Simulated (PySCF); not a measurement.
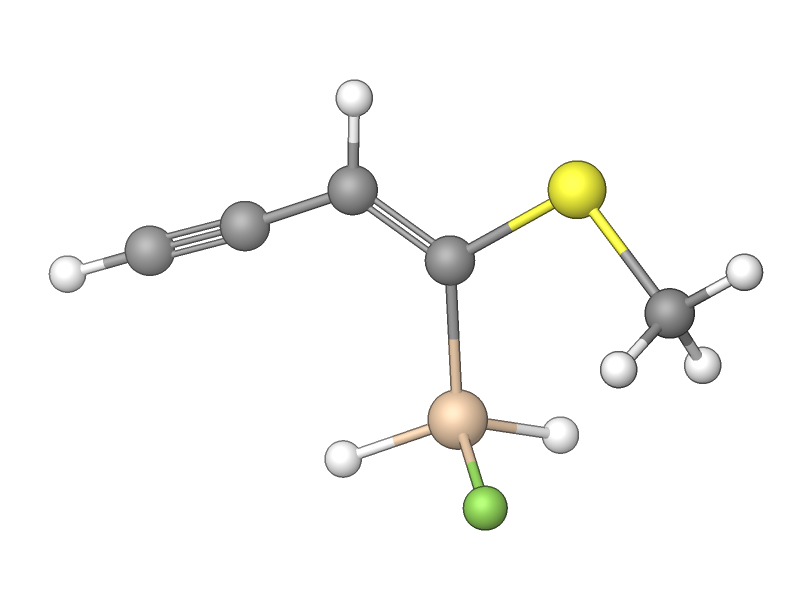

The picture shows a molecular structure as a ball-and-stick model. Double and triple bonds are drawn as two and three sticks. Colours: carbon grey, silicon light orange, fluorine green, sulfur yellow, hydrogen white.

The computed structure is the end point of a GFN2-xTB optimisation. No frequency run is at hand to confirm it as a minimum.

Describe the molecule.

It has 15 atoms: 5 carbon, 7 hydrogen, 1 fluorine, 1 sulfur and 1 silicon (C₅H₇FSSi). As SMILES it reads `C#C/C=C(\[SiH2]F)SC`. It has no ring. Among its groups: alkene, alkyne, thioether, Si–H bond. The point group is C1. Coordination: 2 C linear; 2 C trigonal planar; 1 Si tetrahedral; 1 S bent; 1 C tetrahedral.

More results for the same structure follow; atom numbers are the same in all pictures, views and colours differ.

## Dipole moment

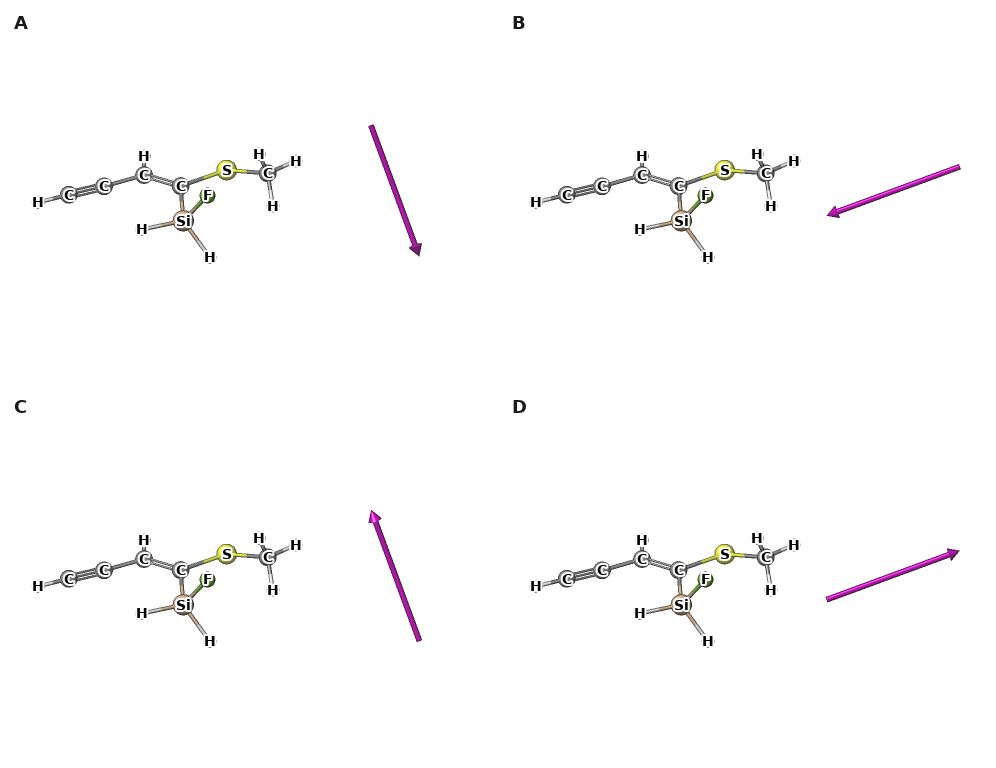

The same molecule four times, each with an arrow. No frequency run is at hand to confirm it as a minimum. Properties computed with B3LYP/def2-SVPD, gas phase (PySCF 2.14.0).

Which arrow points along the dipole moment, from the negative to the positive end?

Answer. A. The dipole moment is 0.76 D.

## Polarisability

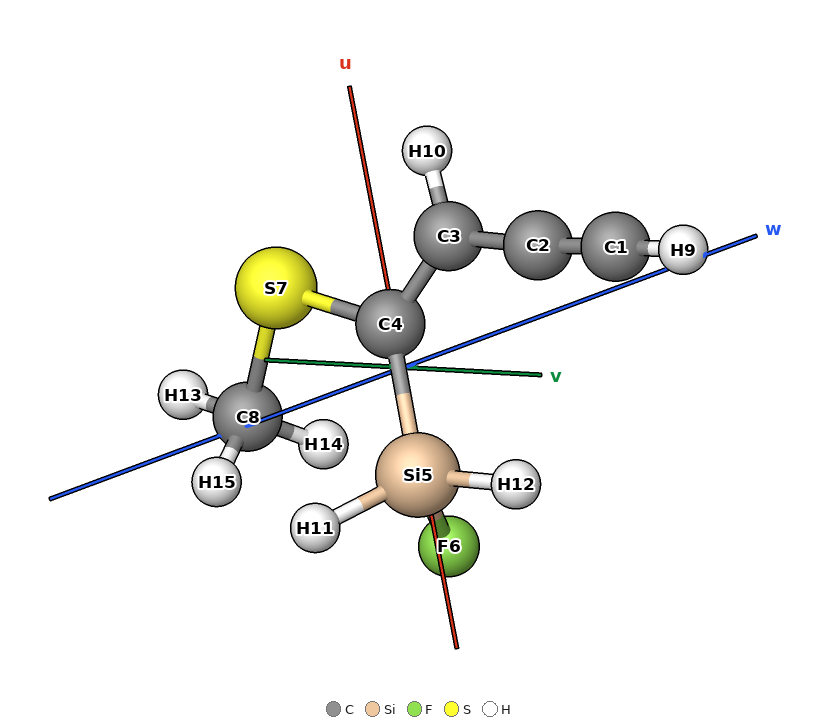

The lines u, v and w are the principal axes of the static dipole polarisability. No frequency run is at hand to confirm it as a minimum. Level of theory: B3LYP/def2-SVPD (PySCF 2.14.0).

Along which axis is the molecule most polarisable, and along which least?

Answer. Most along w (close to the long direction C1···C8), least along v.

Give the three principal values.

Answer. u 96.8, v 72.1, w 172.2 bohr³; mean 113.7, anisotropy 90.3 bohr³.

## Excitation

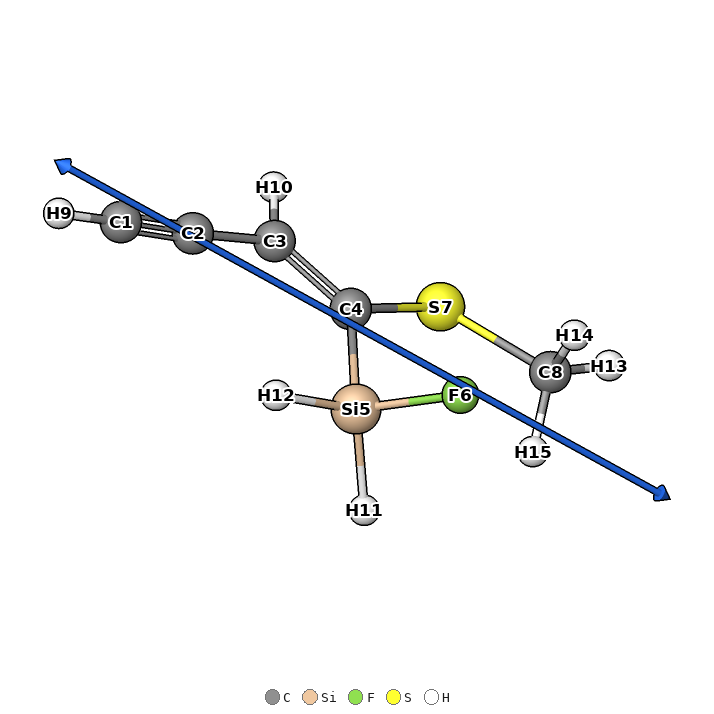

The double arrow shows the direction of the transition dipole to excited singlet state 6 (its length means nothing). No frequency run is at hand to confirm it as a minimum. Method: TDDFT B3LYP/def2-SVPD, vertical, gas phase, core orbitals frozen in the response (PySCF 2.14.0).

How is the transition polarised?

Answer. Close to the long direction C1···C8.

Where does the transition lie, and how strong is it?

Answer. 5.63 eV (220 nm), oscillator strength 0.100, mainly HOMO → LUMO+3 (weight 0.56); transition dipole 2.16 D.

The geometry is semi-empirical. Around Si such bond lengths and angles can be off by a tenth of an ångström or more and by several degrees, and values that hang on the shape move with them.

The TDDFT B3LYP/def2-SVPD run behind this (15 atoms in its input) took 1.9 min (wall time) on one thread of Intel Xeon at 2.5 GHz, with a peak memory of 1 GiB. The host was shared, so the time is rough.
